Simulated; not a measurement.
## Run report: AlSiH4Cl3, molecular dynamics (part 1 of 4)

System: AlSiH4Cl3.
Method: RKS PBE/def2-SVP.

It belongs to a series of runs on one base structure; here: dynamics from the highest image of the converged band. Figures and captions count atoms from 1; the log counts them from 0 in places.

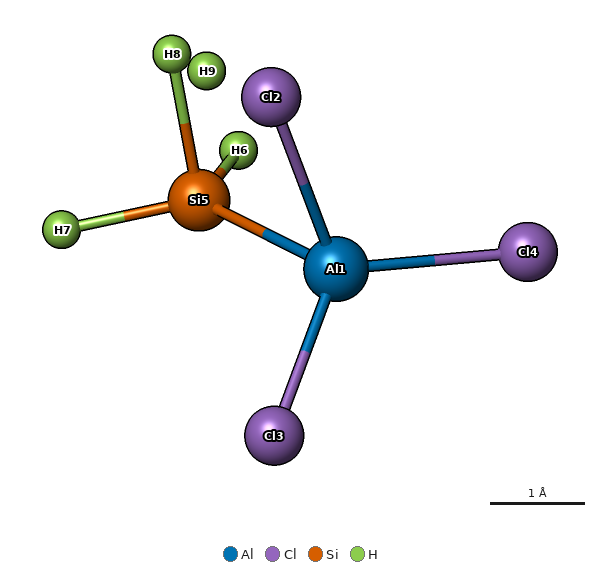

The starting structure (ball-and-stick view, seen at an oblique angle; atoms are numbered from 1 in the order of the input). Sticks mark near contacts. Bond lengths as drawn: Al–Cl 2.12 to 2.28 Å, Al–Si 2.50 Å and H–Si 1.51 to 1.70 Å.

## Input
```yaml
crystal:
  periodic: [false, false, false]
  atoms:
    - { symbol: Al, position_ang: [0.035626, -0.222678, -0.091971] }
    - { symbol: Cl, position_ang: [-0.025367, 0.278194, 2.130215] }
    - { symbol: Cl, position_ang: [1.793835, 0.543379, -1.003131] }
    - { symbol: Cl, position_ang: [-1.846079, 0.180876, -0.994056] }
    - { symbol: Si, position_ang: [0.220262, -2.628498, 0.555708] }
    - { symbol: H, position_ang: [-0.816609, -3.711999, 0.386691] }
    - { symbol: H, position_ang: [1.521913, -3.309176, 0.898717] }
    - { symbol: H, position_ang: [-0.191839, -2.422895, 2.187145] }
    - { symbol: H, position_ang: [-0.128341, -1.488202, 2.146683] }
basis:
  gaussian: { orbitals: def2-SVP }
hamiltonian:
  xc: pbe
md:
  timestep: 0.5
  n_steps: 200
  ensemble: nve
  temperature: 100.0
  initial_velocities: maxwell_boltzmann
  seed: 4748
```

Launch command:
```bash
dft run input.yaml --threads 4 --pin off --max-ram 5120MiB --backend cpu --events-out ev --progress --plain --runs-dir out
```

## What the program printed
```
Engine: dft, aarch64-unknown-linux-gnu
Functional definition: PBE
  parameter kappa = 0.804
  parameter beta = 0.06672455060314922
  exchange = pbe_x(kappa = kappa, mu = beta*pi^2/3)
  correlation = pbe_c(beta = beta)
1206 factors; their error is unknown
mean field evaluation 1: about -52070.6591 eV, gradient 1.9e1 eV
mean field evaluation 2: about -52070.4876 eV, gradient 2.2e1 eV
mean field evaluation 4: about -52071.7387 eV, gradient 9.7e-1 eV
mean field evaluation 8: about -52071.6561 eV, gradient 1.1e-1 eV
mean field evaluation 16: about -52071.6561 eV, gradient 5.5e-5 eV
mean field -52071.65608828 eV, -1913.5980658080 hartree, gradient 5.5e-5 eV, S^2 0.000000; 0 other end points of the search recorded, 0 dependent functions left out
the calculation of the forces begins
reference -52071.65612631 eV, -1913.5980672058 hartree; 41, 41 occupied and 69, 69 virtual orbitals, 1206 factors
md step     0: t =     0.00 fs  T =   100.0 K  F+E_penalty+E_count = -52071.65608828 eV  E_kin = 0.090482 eV  conserved = -52071.56560628 eV  (24 SCF iters)
these checks for a lower state are left out or cut short: starts, cluster_reference, orbital_swaps, neighbouring_geometries, increment
1206 factors; their error is unknown
mean field -52071.65537435 eV, -1913.5980395717 hartree, gradient 1.8e-5 eV, S^2 0.000000; 0 other end points of the search recorded, 0 dependent functions left out
the calculation of the forces begins
reference -52071.65541238 eV, -1913.5980409691 hartree; 41, 41 occupied and 69, 69 virtual orbitals, 1206 factors
md step     1: t =     0.50 fs  T =    99.2 K  F+E_penalty+E_count = -52071.65537435 eV  E_kin = 0.089773 eV  conserved = -52071.56560136 eV  (27 SCF iters)
[... from here on the SCF iterations and repeated set-up lines of each step are left out, up to the last step ...]
md step     2: t =     1.00 fs  T =    97.0 K  F+E_penalty+E_count = -52071.65332641 eV  E_kin = 0.087741 eV  conserved = -52071.56558551 eV  (27 SCF iters)
md step     3: t =     1.50 fs  T =    93.5 K  F+E_penalty+E_count = -52071.65020169 eV  E_kin = 0.084642 eV  conserved = -52071.56556019 eV  (27 SCF iters)
md step     4: t =     2.00 fs  T =    89.4 K  F+E_penalty+E_count = -52071.64640473 eV  E_kin = 0.080875 eV  conserved = -52071.56552953 eV  (27 SCF iters)
md step     5: t =     2.50 fs  T =    85.0 K  F+E_penalty+E_count = -52071.64242119 eV  E_kin = 0.076922 eV  conserved = -52071.56549923 eV  (28 SCF iters)
md step     6: t =     3.00 fs  T =    81.0 K  F+E_penalty+E_count = -52071.63872929 eV  E_kin = 0.073254 eV  conserved = -52071.56547518 eV  (22 SCF iters)
md step     7: t =     3.50 fs  T =    77.6 K  F+E_penalty+E_count = -52071.63570839 eV  E_kin = 0.070246 eV  conserved = -52071.56546196 eV  (21 SCF iters)
md step     8: t =     4.00 fs  T =    75.3 K  F+E_penalty+E_count = -52071.63356827 eV  E_kin = 0.068107 eV  conserved = -52071.56546156 eV  (20 SCF iters)
md step     9: t =     4.50 fs  T =    73.9 K  F+E_penalty+E_count = -52071.63231805 eV  E_kin = 0.066845 eV  conserved = -52071.56547283 eV  (20 SCF iters)
md step    10: t =     5.00 fs  T =    73.3 K  F+E_penalty+E_count = -52071.63178297 eV  E_kin = 0.066291 eV  conserved = -52071.56549208 eV  (21 SCF iters)
md step    11: t =     5.50 fs  T =    73.1 K  F+E_penalty+E_count = -52071.63166110 eV  E_kin = 0.066147 eV  conserved = -52071.56551412 eV  (21 SCF iters)
md step    12: t =     6.00 fs  T =    73.0 K  F+E_penalty+E_count = -52071.63160303 eV  E_kin = 0.066069 eV  conserved = -52071.56553385 eV  (21 SCF iters)
md step    13: t =     6.50 fs  T =    72.7 K  F+E_penalty+E_count = -52071.63129192 eV  E_kin = 0.065745 eV  conserved = -52071.56554735 eV  (21 SCF iters)
md step    14: t =     7.00 fs  T =    71.8 K  F+E_penalty+E_count = -52071.63050606 eV  E_kin = 0.064954 eV  conserved = -52071.56555249 eV  (21 SCF iters)
md step    15: t =     7.50 fs  T =    70.3 K  F+E_penalty+E_count = -52071.62915366 eV  E_kin = 0.063605 eV  conserved = -52071.56554907 eV  (21 SCF iters)
md step    16: t =     8.00 fs  T =    68.2 K  F+E_penalty+E_count = -52071.62727864 eV  E_kin = 0.061740 eV  conserved = -52071.56553889 eV  (21 SCF iters)
md step    17: t =     8.50 fs  T =    65.8 K  F+E_penalty+E_count = -52071.62503939 eV  E_kin = 0.059516 eV  conserved = -52071.56552331 eV  (21 SCF iters)
md step    18: t =     9.00 fs  T =    63.2 K  F+E_penalty+E_count = -52071.62267539 eV  E_kin = 0.057170 eV  conserved = -52071.56550510 eV  (21 SCF iters)
md step    19: t =     9.50 fs  T =    60.8 K  F+E_penalty+E_count = -52071.62046357 eV  E_kin = 0.054976 eV  conserved = -52071.56548802 eV  (21 SCF iters)
md step    20: t =    10.00 fs  T =    58.8 K  F+E_penalty+E_count = -52071.61867197 eV  E_kin = 0.053198 eV  conserved = -52071.56547394 eV  (21 SCF iters)
md step    21: t =    10.50 fs  T =    57.5 K  F+E_penalty+E_count = -52071.61752340 eV  E_kin = 0.052059 eV  conserved = -52071.56546465 eV  (26 SCF iters)
md step    22: t =    11.00 fs  T =    57.1 K  F+E_penalty+E_count = -52071.61716571 eV  E_kin = 0.051704 eV  conserved = -52071.56546123 eV  (21 SCF iters)
md step    23: t =    11.50 fs  T =    57.7 K  F+E_penalty+E_count = -52071.61765374 eV  E_kin = 0.052190 eV  conserved = -52071.56546403 eV  (21 SCF iters)
md step    24: t =    12.00 fs  T =    59.1 K  F+E_penalty+E_count = -52071.61894318 eV  E_kin = 0.053471 eV  conserved = -52071.56547267 eV  (21 SCF iters)
md step    25: t =    12.50 fs  T =    61.2 K  F+E_penalty+E_count = -52071.62089636 eV  E_kin = 0.055410 eV  conserved = -52071.56548615 eV  (21 SCF iters)
md step    26: t =    13.00 fs  T =    63.9 K  F+E_penalty+E_count = -52071.62329873 eV  E_kin = 0.057796 eV  conserved = -52071.56550282 eV  (21 SCF iters)
md step    27: t =    13.50 fs  T =    66.7 K  F+E_penalty+E_count = -52071.62588503 eV  E_kin = 0.060364 eV  conserved = -52071.56552062 eV  (21 SCF iters)
md step    28: t =    14.00 fs  T =    69.4 K  F+E_penalty+E_count = -52071.62837249 eV  E_kin = 0.062835 eV  conserved = -52071.56553724 eV  (21 SCF iters)
md step    29: t =    14.50 fs  T =    71.8 K  F+E_penalty+E_count = -52071.63049814 eV  E_kin = 0.064948 eV  conserved = -52071.56555033 eV  (27 SCF iters)
md step    30: t =    15.00 fs  T =    73.5 K  F+E_penalty+E_count = -52071.63205591 eV  E_kin = 0.066498 eV  conserved = -52071.56555787 eV  (27 SCF iters)
md step    31: t =    15.50 fs  T =    74.5 K  F+E_penalty+E_count = -52071.63292867 eV  E_kin = 0.067370 eV  conserved = -52071.56555856 eV  (27 SCF iters)
md step    32: t =    16.00 fs  T =    74.7 K  F+E_penalty+E_count = -52071.63310897 eV  E_kin = 0.067557 eV  conserved = -52071.56555194 eV  (27 SCF iters)
md step    33: t =    16.50 fs  T =    74.2 K  F+E_penalty+E_count = -52071.63270421 eV  E_kin = 0.067165 eV  conserved = -52071.56553897 eV  (27 SCF iters)
md step    34: t =    17.00 fs  T =    73.4 K  F+E_penalty+E_count = -52071.63192135 eV  E_kin = 0.066400 eV  conserved = -52071.56552181 eV  (21 SCF iters)
md step    35: t =    17.50 fs  T =    72.4 K  F+E_penalty+E_count = -52071.63103209 eV  E_kin = 0.065528 eV  conserved = -52071.56550369 eV  (21 SCF iters)
md step    36: t =    18.00 fs  T =    71.7 K  F+E_penalty+E_count = -52071.63032219 eV  E_kin = 0.064834 eV  conserved = -52071.56548825 eV  (21 SCF iters)
md step    37: t =    18.50 fs  T =    71.3 K  F+E_penalty+E_count = -52071.63003428 eV  E_kin = 0.064555 eV  conserved = -52071.56547882 eV  (21 SCF iters)
md step    38: t =    19.00 fs  T =    71.7 K  F+E_penalty+E_count = -52071.63031586 eV  E_kin = 0.064838 eV  conserved = -52071.56547758 eV  (21 SCF iters)
md step    39: t =    19.50 fs  T =    72.6 K  F+E_penalty+E_count = -52071.63118510 eV  E_kin = 0.065700 eV  conserved = -52071.56548505 eV  (20 SCF iters)
md step    40: t =    20.00 fs  T =    74.1 K  F+E_penalty+E_count = -52071.63252310 eV  E_kin = 0.067023 eV  conserved = -52071.56549990 eV  (21 SCF iters)
md step    41: t =    20.50 fs  T =    75.8 K  F+E_penalty+E_count = -52071.63409500 eV  E_kin = 0.068576 eV  conserved = -52071.56551911 eV  (21 SCF iters)
md step    42: t =    21.00 fs  T =    77.4 K  F+E_penalty+E_count = -52071.63559576 eV  E_kin = 0.070057 eV  conserved = -52071.56553895 eV  (21 SCF iters)
md step    43: t =    21.50 fs  T =    78.6 K  F+E_penalty+E_count = -52071.63670927 eV  E_kin = 0.071154 eV  conserved = -52071.56555561 eV  (21 SCF iters)
md step    44: t =    22.00 fs  T =    79.1 K  F+E_penalty+E_count = -52071.63716820 eV  E_kin = 0.071602 eV  conserved = -52071.56556608 eV  (21 SCF iters)
md step    45: t =    22.50 fs  T =    78.7 K  F+E_penalty+E_count = -52071.63680156 eV  E_kin = 0.071233 eV  conserved = -52071.56556830 eV  (26 SCF iters)
md step    46: t =    23.00 fs  T =    77.4 K  F+E_penalty+E_count = -52071.63556431 eV  E_kin = 0.070001 eV  conserved = -52071.56556313 eV  (21 SCF iters)
md step    47: t =    23.50 fs  T =    75.1 K  F+E_penalty+E_count = -52071.63353787 eV  E_kin = 0.067988 eV  conserved = -52071.56555025 eV  (21 SCF iters)
md step    48: t =    24.00 fs  T =    72.3 K  F+E_penalty+E_count = -52071.63091766 eV  E_kin = 0.065385 eV  conserved = -52071.56553271 eV  (21 SCF iters)
md step    49: t =    24.50 fs  T =    69.0 K  F+E_penalty+E_count = -52071.62797565 eV  E_kin = 0.062463 eV  conserved = -52071.56551308 eV  (21 SCF iters)
md step    50: t =    25.00 fs  T =    65.8 K  F+E_penalty+E_count = -52071.62501751 eV  E_kin = 0.059524 eV  conserved = -52071.56549381 eV  (21 SCF iters)
md step    51: t =    25.50 fs  T =    62.8 K  F+E_penalty+E_count = -52071.62233848 eV  E_kin = 0.056860 eV  conserved = -52071.56547850 eV  (21 SCF iters)
md step    52: t =    26.00 fs  T =    60.5 K  F+E_penalty+E_count = -52071.62017894 eV  E_kin = 0.054710 eV  conserved = -52071.56546861 eV  (21 SCF iters)
md step    53: t =    26.50 fs  T =    58.8 K  F+E_penalty+E_count = -52071.61869516 eV  E_kin = 0.053230 eV  conserved = -52071.56546524 eV  (21 SCF iters)
md step    54: t =    27.00 fs  T =    58.0 K  F+E_penalty+E_count = -52071.61794153 eV  E_kin = 0.052473 eV  conserved = -52071.56546848 eV  (21 SCF iters)
md step    55: t =    27.50 fs  T =    57.9 K  F+E_penalty+E_count = -52071.61786979 eV  E_kin = 0.052393 eV  conserved = -52071.56547723 eV  (21 SCF iters)
md step    56: t =    28.00 fs  T =    58.4 K  F+E_penalty+E_count = -52071.61834519 eV  E_kin = 0.052856 eV  conserved = -52071.56548943 eV  (21 SCF iters)
md step    57: t =    28.50 fs  T =    59.3 K  F+E_penalty+E_count = -52071.61917771 eV  E_kin = 0.053675 eV  conserved = -52071.56550285 eV  (21 SCF iters)
md step    58: t =    29.00 fs  T =    60.4 K  F+E_penalty+E_count = -52071.62016103 eV  E_kin = 0.054646 eV  conserved = -52071.56551487 eV  (21 SCF iters)
md step    59: t =    29.50 fs  T =    61.4 K  F+E_penalty+E_count = -52071.62111397 eV  E_kin = 0.055590 eV  conserved = -52071.56552356 eV  (21 SCF iters)
md step    60: t =    30.00 fs  T =    62.3 K  F+E_penalty+E_count = -52071.62191168 eV  E_kin = 0.056385 eV  conserved = -52071.56552707 eV  (21 SCF iters)
md step    61: t =    30.50 fs  T =    63.0 K  F+E_penalty+E_count = -52071.62250326 eV  E_kin = 0.056977 eV  conserved = -52071.56552624 eV  (21 SCF iters)
md step    62: t =    31.00 fs  T =    63.4 K  F+E_penalty+E_count = -52071.62290467 eV  E_kin = 0.057382 eV  conserved = -52071.56552256 eV  (21 SCF iters)
md step    63: t =    31.50 fs  T =    63.7 K  F+E_penalty+E_count = -52071.62317593 eV  E_kin = 0.057658 eV  conserved = -52071.56551747 eV  (21 SCF iters)
md step    64: t =    32.00 fs  T =    64.0 K  F+E_penalty+E_count = -52071.62339298 eV  E_kin = 0.057879 eV  conserved = -52071.56551369 eV  (21 SCF iters)
md step    65: t =    32.50 fs  T =    64.2 K  F+E_penalty+E_count = -52071.62361866 eV  E_kin = 0.058107 eV  conserved = -52071.56551152 eV  (21 SCF iters)
md step    66: t =    33.00 fs  T =    64.5 K  F+E_penalty+E_count = -52071.62389157 eV  E_kin = 0.058381 eV  conserved = -52071.56551087 eV  (21 SCF iters)
md step    67: t =    33.50 fs  T =    64.9 K  F+E_penalty+E_count = -52071.62422621 eV  E_kin = 0.058715 eV  conserved = -52071.56551118 eV  (21 SCF iters)
md step    68: t =    34.00 fs  T =    65.3 K  F+E_penalty+E_count = -52071.62462096 eV  E_kin = 0.059109 eV  conserved = -52071.56551195 eV  (21 SCF iters)
md step    69: t =    34.50 fs  T =    65.8 K  F+E_penalty+E_count = -52071.62506553 eV  E_kin = 0.059552 eV  conserved = -52071.56551318 eV  (21 SCF iters)
md step    70: t =    35.00 fs  T =    66.3 K  F+E_penalty+E_count = -52071.62554198 eV  E_kin = 0.060027 eV  conserved = -52071.56551505 eV  (25 SCF iters)
md step    71: t =    35.50 fs  T =    66.9 K  F+E_penalty+E_count = -52071.62602106 eV  E_kin = 0.060503 eV  conserved = -52071.56551806 eV  (20 SCF iters)
md step    72: t =    36.00 fs  T =    67.3 K  F+E_penalty+E_count = -52071.62645652 eV  E_kin = 0.060934 eV  conserved = -52071.56552217 eV  (20 SCF iters)
md step    73: t =    36.50 fs  T =    67.7 K  F+E_penalty+E_count = -52071.62678451 eV  E_kin = 0.061258 eV  conserved = -52071.56552700 eV  (20 SCF iters)
md step    74: t =    37.00 fs  T =    67.9 K  F+E_penalty+E_count = -52071.62692922 eV  E_kin = 0.061397 eV  conserved = -52071.56553187 eV  (21 SCF iters)
md step    75: t =    37.50 fs  T =    67.7 K  F+E_penalty+E_count = -52071.62681417 eV  E_kin = 0.061278 eV  conserved = -52071.56553616 eV  (21 SCF iters)
md step    76: t =    38.00 fs  T =    67.2 K  F+E_penalty+E_count = -52071.62637422 eV  E_kin = 0.060836 eV  conserved = -52071.56553869 eV  (21 SCF iters)
md step    77: t =    38.50 fs  T =    66.3 K  F+E_penalty+E_count = -52071.62556824 eV  E_kin = 0.060028 eV  conserved = -52071.56553978 eV  (27 SCF iters)
md step    78: t =    39.00 fs  T =    65.0 K  F+E_penalty+E_count = -52071.62438233 eV  E_kin = 0.058844 eV  conserved = -52071.56553845 eV  (28 SCF iters)
md step    79: t =    39.50 fs  T =    63.3 K  F+E_penalty+E_count = -52071.62283431 eV  E_kin = 0.057299 eV  conserved = -52071.56553540 eV  (28 SCF iters)
md step    80: t =    40.00 fs  T =    61.3 K  F+E_penalty+E_count = -52071.62097037 eV  E_kin = 0.055440 eV  conserved = -52071.56553071 eV  (28 SCF iters)
md step    81: t =    40.50 fs  T =    59.0 K  F+E_penalty+E_count = -52071.61886489 eV  E_kin = 0.053341 eV  conserved = -52071.56552432 eV  (28 SCF iters)
md step    82: t =    41.00 fs  T =    56.5 K  F+E_penalty+E_count = -52071.61662145 eV  E_kin = 0.051106 eV  conserved = -52071.56551549 eV  (28 SCF iters)
md step    83: t =    41.50 fs  T =    54.0 K  F+E_penalty+E_count = -52071.61437819 eV  E_kin = 0.048873 eV  conserved = -52071.56550508 eV  (28 SCF iters)
md step    84: t =    42.00 fs  T =    51.7 K  F+E_penalty+E_count = -52071.61230585 eV  E_kin = 0.046813 eV  conserved = -52071.56549315 eV  (22 SCF iters)
md step    85: t =    42.50 fs  T =    49.9 K  F+E_penalty+E_count = -52071.61060081 eV  E_kin = 0.045120 eV  conserved = -52071.56548082 eV  (22 SCF iters)
md step    86: t =    43.00 fs  T =    48.6 K  F+E_penalty+E_count = -52071.60946176 eV  E_kin = 0.043991 eV  conserved = -52071.56547077 eV  (21 SCF iters)
md step    87: t =    43.50 fs  T =    48.2 K  F+E_penalty+E_count = -52071.60904891 eV  E_kin = 0.043582 eV  conserved = -52071.56546672 eV  (21 SCF iters)
md step    88: t =    44.00 fs  T =    48.6 K  F+E_penalty+E_count = -52071.60943219 eV  E_kin = 0.043962 eV  conserved = -52071.56547046 eV  (21 SCF iters)
md step    89: t =    44.50 fs  T =    49.8 K  F+E_penalty+E_count = -52071.61055198 eV  E_kin = 0.045068 eV  conserved = -52071.56548354 eV  (21 SCF iters)
md step    90: t =    45.00 fs  T =    51.6 K  F+E_penalty+E_count = -52071.61220255 eV  E_kin = 0.046698 eV  conserved = -52071.56550421 eV  (21 SCF iters)
md step    91: t =    45.50 fs  T =    53.6 K  F+E_penalty+E_count = -52071.61406019 eV  E_kin = 0.048532 eV  conserved = -52071.56552818 eV  (21 SCF iters)
md step    92: t =    46.00 fs  T =    55.5 K  F+E_penalty+E_count = -52071.61575123 eV  E_kin = 0.050202 eV  conserved = -52071.56554958 eV  (25 SCF iters)
md step    93: t =    46.50 fs  T =    56.8 K  F+E_penalty+E_count = -52071.61694256 eV  E_kin = 0.051380 eV  conserved = -52071.56556224 eV  (21 SCF iters)
md step    94: t =    47.00 fs  T =    57.3 K  F+E_penalty+E_count = -52071.61743065 eV  E_kin = 0.051867 eV  conserved = -52071.56556374 eV  (21 SCF iters)
md step    95: t =    47.50 fs  T =    57.1 K  F+E_penalty+E_count = -52071.61719406 eV  E_kin = 0.051641 eV  conserved = -52071.56555258 eV  (21 SCF iters)
md step    96: t =    48.00 fs  T =    56.2 K  F+E_penalty+E_count = -52071.61640701 eV  E_kin = 0.050875 eV  conserved = -52071.56553165 eV  (21 SCF iters)
md step    97: t =    48.50 fs  T =    55.1 K  F+E_penalty+E_count = -52071.61540038 eV  E_kin = 0.049895 eV  conserved = -52071.56550536 eV  (21 SCF iters)
md step    98: t =    49.00 fs  T =    54.3 K  F+E_penalty+E_count = -52071.61458936 eV  E_kin = 0.049110 eV  conserved = -52071.56547957 eV  (21 SCF iters)
md step    99: t =    49.50 fs  T =    54.1 K  F+E_penalty+E_count = -52071.61438101 eV  E_kin = 0.048921 eV  conserved = -52071.56546009 eV  (21 SCF iters)
md step   100: t =    50.00 fs  T =    54.9 K  F+E_penalty+E_count = -52071.61508327 eV  E_kin = 0.049632 eV  conserved = -52071.56545121 eV  (21 SCF iters)
md step   101: t =    50.50 fs  T =    56.8 K  F+E_penalty+E_count = -52071.61683511 eV  E_kin = 0.051380 eV  conserved = -52071.56545529 eV  (21 SCF iters)
md step   102: t =    51.00 fs  T =    59.8 K  F+E_penalty+E_count = -52071.61957037 eV  E_kin = 0.054098 eV  conserved = -52071.56547191 eV  (21 SCF iters)
md step   103: t =    51.50 fs  T =    63.6 K  F+E_penalty+E_count = -52071.62302459 eV  E_kin = 0.057527 eV  conserved = -52071.56549796 eV  (22 SCF iters)
md step   104: t =    52.00 fs  T =    67.7 K  F+E_penalty+E_count = -52071.62678439 eV  E_kin = 0.061256 eV  conserved = -52071.56552818 eV  (21 SCF iters)
```

Run time: the PBE/def2-SVP dynamics run behind this (9 atoms in its input) took 3 min of wall time on 4 threads of Arm Neoverse V2, with a peak memory of 0.17 GiB. The host was shared with other jobs. The program was a development build.
